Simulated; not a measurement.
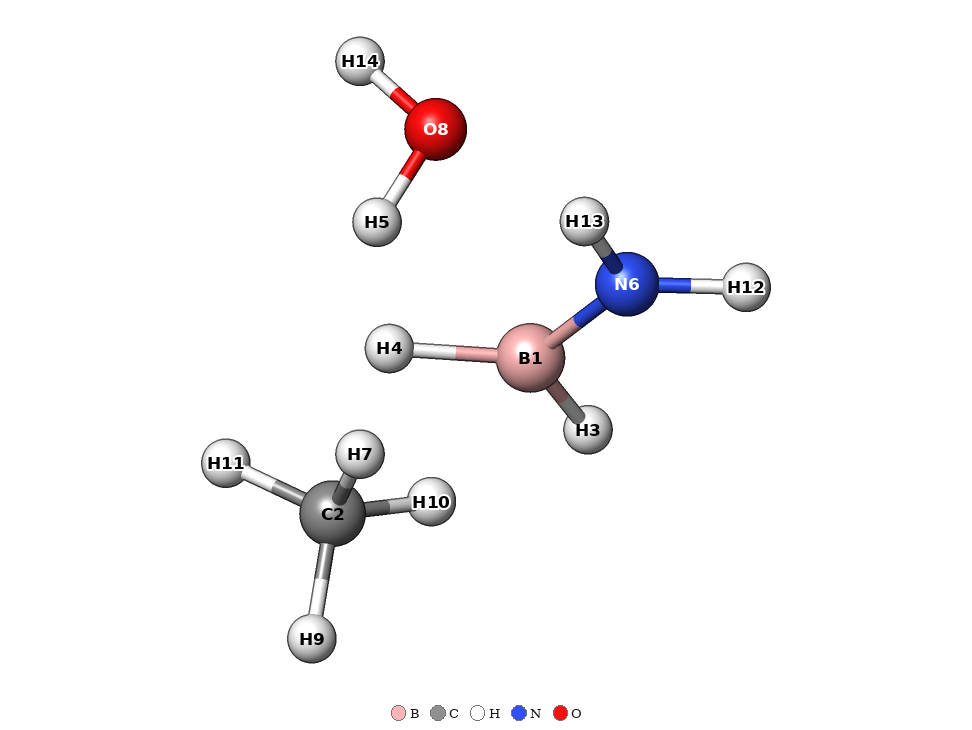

Sticks follow a distance rule. Harmonic vibrations computed with RKS PBE0-D4/def2-TZVP at a stationary point of the same level.

Is this a minimum or a saddle point?

A minimum: no imaginary frequency, and the lowest mode lies at 32 cm⁻¹.

List the wavenumbers.

36 modes: 32, 35, 52, 65, 90, 97, 115, 138, 153, 173, 281, 339, 729, 767, 941, 1008, 1148, 1158, 1323, 1333, 1336, 1385, 1553, 1556, 1627, 1655, 2558, 2635, 3037, 3151, 3160, 3171, 3526, 3678, 3833, 3937 cm⁻¹.

Time and hardware: the PBE0-D4/def2-TZVP vibrational analysis behind this (14 atoms in its input) took 2.1 min on 4 threads (processor not recorded). The program was a development build.
